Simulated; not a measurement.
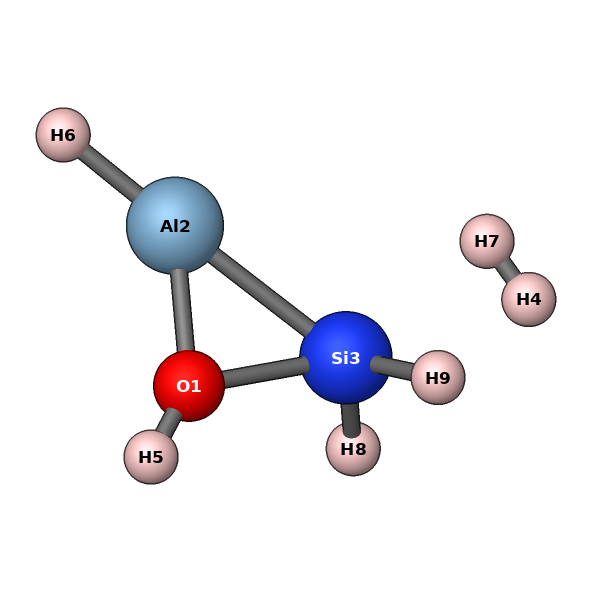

The questions are on Mulliken charges. State: charge +1, singlet. The geometry was computed by an optimisation with PBE-D4/def2-SVP. No frequency run is at hand to confirm it as a minimum. Method: RKS PBE-D4/def2-SVP.

Q: Which atom carries the highest charge (most positive or least negative)?

A: Al2 (0.77 e).

Q: And the lowest?

A: O1 (−0.41 e).

List the Mulliken charges.

| atom | value (e) |
| --- | --- |
| O1 | −0.41 |
| Al2 | 0.77 |
| Si3 | 0.13 |
| H4 | 0.09 |
| H5 | 0.25 |
| H6 | 0.00 |
| H7 | 0.07 |
| H8 | 0.05 |
| H9 | 0.05 |

Mulliken values depend strongly on the basis set and can even reverse the polarity of a bond.

The run behind this (9 atoms in its input) took 33 s of wall time on 2 threads of Arm Neoverse V2. The host was shared with other jobs. The program was a development build.
